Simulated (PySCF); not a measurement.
**One shape, several levels: CH5Al (AlH2Me)**

We compute a comparison of 6 runs (MP2/STO-3G, BCCD(T)/STO-3G, CCSDT/STO-3G, QCISD(T)/STO-3G, CISD/STO-3G, CCSD(T)/STO-3G) of CH5Al (AlH2Me). 

The results are computed with PySCF 2.14.0.

## 1. Starting point

CH5Al: 7 atoms, total charge 0, spin state singlet. As SMILES, `[H][Al]([H])[CH3]`. The C4–H7 distance was set to 2.416 Å, away from the relaxed value. At this shape the atoms don't form one bonded unit as the SMILES string has it.

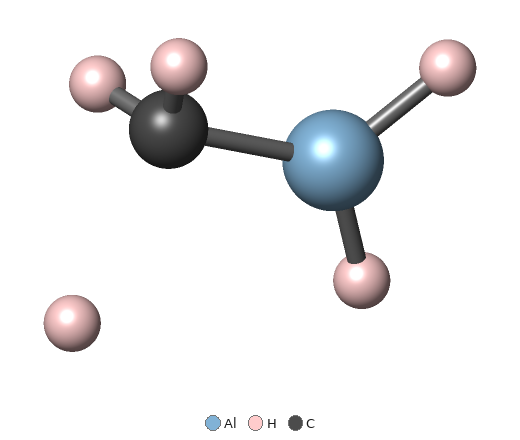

The structure, seen from a chosen angle (aluminium light blue, hydrogen pink, carbon dark grey).

## 2. A single-point energy at MP2/STO-3G (run 1)

Input file input.xyz:

```xyz
7

Al    -0.075793     1.848907    -0.720385
H      1.471577     1.953657    -0.678075
H     -0.765113     3.238537    -0.750365
C     -1.064833     0.128387    -0.720295
H     -1.186643    -0.300913    -1.722645
H     -2.077273     0.232637    -0.308715
H      0.049890    -1.563640     0.595200
```

Input file job.py:

```python
from pyscf import gto, scf, mp

molecule = gto.Mole()
molecule.atom = 'input.xyz'
molecule.max_memory = 1860
molecule.verbose = 4
molecule.basis = 'sto-3g'
molecule.build()

calc0 = scf.RHF(molecule)
calc0.conv_tol = 1e-10
calc0.kernel()
if not calc0.converged:
    calc0 = calc0.newton().run(calc0.mo_coeff, calc0.mo_occ)

pt = mp.MP2(calc0, frozen=6).run()
etot = pt.e_tot
print('E = %.10f Eh' % etot)
```

The run is started by

```sh
$ OMP_NUM_THREADS=1 python job.py
```

Standard output:

```text
PySCF version 2.14.0

[INPUT] num. atoms = 7
[INPUT] num. electrons = 24
[INPUT] charge = 0
[INPUT] spin (= nelec alpha-beta = 2S) = 0
[INPUT] symmetry False subgroup None
[INPUT] Mole.unit = angstrom
[INPUT] Symbol           X                Y                Z      unit          X                Y                Z       unit  Magmom
[INPUT]  1 Al    -0.075793000000   1.848907000000  -0.720385000000 AA   -0.143228012159   3.493927859791  -1.361330354245 Bohr   0.0
[INPUT]  2 H      1.471577000000   1.953657000000  -0.678075000000 AA    2.780877501209   3.691876671339  -1.281376041914 Bohr   0.0
[INPUT]  3 H     -0.765113000000   3.238537000000  -0.750365000000 AA   -1.445854024344   6.119947974271  -1.417984343459 Bohr   0.0
[INPUT]  4 C     -1.064833000000   0.128387000000  -0.720295000000 AA   -2.012242738399   0.242616267955  -1.361160278894 Bohr   0.0
[INPUT]  5 H     -1.186643000000  -0.300913000000  -1.722645000000 AA   -2.242430277632  -0.568643157321  -3.255327259851 Bohr   0.0
[INPUT]  6 H     -2.077273000000   0.232637000000  -0.308715000000 AA   -3.925477055954   0.439620216440  -0.583386800545 Bohr   0.0
[INPUT]  7 H      0.049890000000  -1.563640000000   0.595200000000 AA    0.094278436355  -2.954851357415   1.124764989341 Bohr   0.0

nuclear repulsion = 47.6338723688064
number of shells = 13
number of NR pGTOs = 57
number of NR cGTOs = 19
basis = sto-3g
ecp = {}

******** <class 'pyscf.scf.hf.RHF'> ********
method = RHF
initial guess = minao
damping factor = 0
level_shift factor = 0
DIIS = <class 'pyscf.scf.diis.CDIIS'>
diis_start_cycle = 1
diis_space = 8
diis_damp = 0
SCF conv_tol = 1e-10
SCF conv_tol_grad = None
SCF max_cycles = 50
direct_scf = True
direct_scf_tol = 1e-13
Set gradient conv threshold to 1e-05
Initial guess from minao.
init E= -278.421168581848
  HOMO = -0.185106629986021  LUMO = -0.0499481450176046  gap/eV = 3.67785
cycle= 1 E= -278.976707024257  delta_E= -0.556  |g|= 0.179  |ddm|= 2.69
  HOMO = -0.183740874451853  LUMO = 0.147849513461187  gap/eV = 9.02303
cycle= 2 E= -278.995288252762  delta_E= -0.0186  |g|= 0.0651  |ddm|= 0.389
  HOMO = -0.194556444418065  LUMO = 0.149525874467488  gap/eV = 9.36296
cycle= 3 E= -278.996567783824  delta_E= -0.00128  |g|= 0.0519  |ddm|= 0.183
  HOMO = -0.195948938652921  LUMO = 0.145374423474606  gap/eV = 9.28788
cycle= 4 E= -278.997793912839  delta_E= -0.00123  |g|= 0.00584  |ddm|= 0.0811
  HOMO = -0.194650558067443  LUMO = 0.147435458787393  gap/eV = 9.30863
cycle= 5 E= -278.997835429433  delta_E= -4.15e-05  |g|= 0.00249  |ddm|= 0.0173
  HOMO = -0.194486781716022  LUMO = 0.147769048003128  gap/eV = 9.31326
cycle= 6 E= -278.997846954208  delta_E= -1.15e-05  |g|= 0.00077  |ddm|= 0.0107
  HOMO = -0.194721016655033  LUMO = 0.147672007657024  gap/eV = 9.31699
cycle= 7 E= -278.997847988718  delta_E= -1.03e-06  |g|= 7.75e-05  |ddm|= 0.00389
  HOMO = -0.194732632635155  LUMO = 0.147661909057168  gap/eV = 9.31703
cycle= 8 E= -278.997847994831  delta_E= -6.11e-09  |g|= 8.06e-06  |ddm|= 0.000261
  HOMO = -0.194734613350826  LUMO = 0.147660310094089  gap/eV = 9.31704
cycle= 9 E= -278.99784799489  delta_E= -5.86e-11  |g|= 1.37e-06  |ddm|= 2.43e-05
  HOMO = -0.194734643703128  LUMO = 0.147660276351943  gap/eV = 9.31704
Extra cycle  E= -278.997847994891  delta_E= -1.36e-12  |g|= 7.93e-07  |ddm|= 3.62e-06
converged SCF energy = -278.997847994891

******** <class 'pyscf.mp.mp2.RMP2'> ********
nocc = 6, nmo = 13
frozen orbitals 6
E(RMP2) = -279.164244464285  E_corr = -0.166396469393804
E(SCS-RMP2) = -279.187071366913  E_corr = -0.189223372022041
E_corr(same-spin) = -0.0120604514429127
E_corr(oppo-spin) = -0.154336017950891
E = -279.1642444643 Eh
```

Run time: 0.78 s. Hardware: 1 thread of Arm Neoverse V1, shared host; peak memory 0.12 GiB.

## 3. A single-point energy at BCCD(T)/STO-3G (run 2)

Input file run.py:

```python
from pyscf import gto, scf, cc
from pyscf.cc.bccd import bccd_kernel_

mol = gto.Mole()
mol.atom = '''
Al    -0.143228     3.493928    -1.361330
H      2.780878     3.691877    -1.281376
H     -1.445854     6.119948    -1.417984
C     -2.012243     0.242616    -1.361160
H     -2.242430    -0.568643    -3.255327
H     -3.925477     0.439620    -0.583387
H      0.094278    -2.954851     1.124765
'''
mol.verbose = 3
mol.spin = 0
mol.basis = 'sto-3g'
mol.max_memory = 1860
mol.unit = 'bohr'
mol.build()

mf = scf.RHF(mol)
mf.conv_tol = 1e-10
mf.kernel()
if not mf.converged:
    mf = mf.newton().run(mf.mo_coeff, mf.mo_occ)

mycc = cc.CCSD(mf, frozen=6).run()
mycc = bccd_kernel_(mycc, diis=True)
e_t = mycc.ccsd_t()
e_final = mycc.e_tot + e_t
print('E(%s) = %.9f' % ('BCCD(T)', e_final))
```

The run is started by

```sh
$ OMP_NUM_THREADS=1 python run.py
```

Standard output:

```text
converged SCF energy = -278.997848028962
E(CCSD) = -279.2448473508945  E_corr = -0.24699932193254
BCCD loop starts.

[... 25 lines left out ...]
CCSD converged
[... 26 lines left out ...]
CCSD converged
[... 21 lines left out ...]
CCSD converged
[... 3 lines left out ...]
******** <class 'pyscf.cc.ccsd.CCSD'> ********
CC2 = 0
CCSD nocc = 6, nmo = 13
frozen orbitals 6
max_cycle = 50
direct = 0
conv_tol = 1e-07
conv_tol_normt = 1e-05
diis_space = 6
diis_start_cycle = 0
diis_start_energy_diff = 1e+09
Init E_corr(CCSD) = -0.251570957637707
cycle = 1  E_corr(CCSD) = -0.251572819146528  dE = -1.86150882e-06  norm(t1,t2) = 0.000150191
cycle = 2  E_corr(CCSD) = -0.251575459936755  dE = -2.64079023e-06  norm(t1,t2) = 4.5027e-05
cycle = 3  E_corr(CCSD) = -0.25157357412792  dE = 1.88580883e-06  norm(t1,t2) = 2.07081e-05
cycle = 4  E_corr(CCSD) = -0.251573311016271  dE = 2.63111649e-07  norm(t1,t2) = 3.01972e-06
cycle = 5  E_corr(CCSD) = -0.25157317378204  dE = 1.37234231e-07  norm(t1,t2) = 9.35767e-07
cycle = 6  E_corr(CCSD) = -0.251573114489777  dE = 5.92922632e-08  norm(t1,t2) = 4.16789e-07
CCSD converged
E(CCSD) = -279.2452359536451  E_corr = -0.2515731144897767
BCC iter:    3  E:    -279.245235953645  dE:   -1.340e-06  |t1|:    7.347e-06
CCSD(T) correction = -0.00330847274318397
E(BCCD(T)) = -279.248544426
```

Run time: 1.1 s. Hardware: 1 thread of Arm Neoverse V1, shared host; peak memory 0.1 GiB.

## 4. The energy at CCSDT/STO-3G (run 3)

Input file input.py:

```python
from pyscf import gto, cc

mol = gto.M(
    atom=[
    ('Al', (-0.075793, 1.848907, -0.720385)),
    ('H', (1.471577, 1.953657, -0.678075)),
    ('H', (-0.765113, 3.238537, -0.750365)),
    ('C', (-1.064833, 0.128387, -0.720295)),
    ('H', (-1.186643, -0.300913, -1.722645)),
    ('H', (-2.077273, 0.232637, -0.308715)),
    ('H', (0.049890, -1.563640, 0.595200)),
],
    verbose=3,
    max_memory=1860,
    basis='sto-3g',
)

calc0 = mol.RHF()
calc0.conv_tol = 1e-10
calc0.kernel()
if not calc0.converged:
    calc0 = calc0.newton().run(calc0.mo_coeff, calc0.mo_occ)

mycc = cc.CCSDT(calc0, frozen=6)
mycc.kernel()
e_final = mycc.e_tot
print('E(%s) = %.9f' % ('CCSDT', e_final))
```

The run is started by

```sh
$ OMP_NUM_THREADS=1 python input.py
```

Standard output:

```text
converged SCF energy = -278.997847994891
_make_eris_incore_RCCSDT

WARN: A large `blksize` is being used, which may cause large memory consumption
      for storing contraction intermediates. If memory is sufficient, consider using
      `pyscf.cc.rccsdt_highm.RCCSDT` instead.

WARN: A large `blksize_oovv` is being used, which may cause large memory consumption
      for storing contraction intermediates. If memory is sufficient, consider using
      `pyscf.cc.rccsdt_highm.RCCSDT` instead.

WARN: A large `blksize_oooo` is being used, which may cause large memory consumption
      for storing contraction intermediates. If memory is sufficient, consider using
      `pyscf.cc.rccsdt_highm.RCCSDT` instead.

RCCSDT converged
E(RCCSDT) = -279.2487123976383   E_corr = -0.2508644027469192
E_corr(same-spin) = -0.00329680318807875
E_corr(oppo-spin) = -0.24756759955884
E(CCSDT) = -279.248712398
```

It took 1.4 s on 1 thread of Arm Neoverse V1, shared host; peak memory 0.12 GiB.

Runs 4 to 5 aren't shown in full; the table further down has their settings and results.

## 5. The energy at CCSD(T)/STO-3G (run 6)

Input file calc.py:

```python
from pyscf import gto, cc

mol = gto.Mole()
mol.atom = '''
Al    -0.075793     1.848907    -0.720385
H      1.471577     1.953657    -0.678075
H     -0.765113     3.238537    -0.750365
C     -1.064833     0.128387    -0.720295
H     -1.186643    -0.300913    -1.722645
H     -2.077273     0.232637    -0.308715
H      0.049890    -1.563640     0.595200
'''
mol.max_memory = 1860
mol.verbose = 4
mol.basis = 'sto-3g'
mol.build()

mf = mol.RHF()
mf.conv_tol = 1e-10
mf.kernel()
if not mf.converged:
    mf = mf.newton().run(mf.mo_coeff, mf.mo_occ)

mycc = cc.CCSD(mf, frozen=6)
mycc.kernel()
e_t = mycc.ccsd_t()
etot = mycc.e_tot + e_t
print('Final energy', etot)
```

The run is started by

```sh
$ OMP_NUM_THREADS=1 python calc.py
```

Standard output:

```text
PySCF version 2.14.0

[... 59 lines left out ...]
converged SCF energy = -278.997847994891
[... 12 lines left out ...]
Init t2, MP2 energy = -279.164244440244  E_corr(MP2) -0.166396445352715
[... 14 lines left out ...]
CCSD converged
[... 2 lines left out ...]
Final energy -279.2495000253804
```

Wall time 0.93 s (1 thread of Arm Neoverse V1, shared host); peak memory 0.12 GiB.

## 6. Overview of the runs

```
run            level  energy (Eh)  dipole moment (D) of the reference  HOMO energy (eV)  LUMO energy (eV)  wall time
  1       MP2/STO-3G  -279.164244                                1.85             -5.30              4.02     0.78 s
  2   BCCD(T)/STO-3G  -279.248544                                   –                 –                 –      1.1 s
  3     CCSDT/STO-3G  -279.248712                                1.85             -5.30              4.02      1.4 s
  4  QCISD(T)/STO-3G  -279.248499                                1.85             -5.30              4.02     0.87 s
  5      CISD/STO-3G  -279.214098                                1.85             -5.30              4.02      0.7 s
  6   CCSD(T)/STO-3G  -279.249500                                1.85             -5.30              4.02     0.93 s
```

## 7. Outcome

| quantity | value |
| --- | --- |
| run 6: total energy | -279.24950 Eh |
| run 6: dipole moment (Hartree–Fock density) | 1.85 D |
| run 6: HOMO energy (Hartree–Fock orbitals) | -5.30 eV |
| run 6: LUMO energy (Hartree–Fock orbitals) | 4.02 eV |
| run 6: HOMO–LUMO gap (Hartree–Fock orbitals) | 9.32 eV |
| run 6: correlation energy (6 core orbitals frozen) | -251.7 mEh |
| run 6: (T) correction | -4.65 mEh |
| run 6: T1 diagnostic | 0.027 |

What this shows: In runs 3, 4, 6 the T1 diagnostic is large, so a single reference may not serve. In runs 1, 2, 3, 4, 5, 6 the basis is minimal, so dipoles, gaps and forces are rough. All runs together took 5.8 s, the longest 1.4 s.
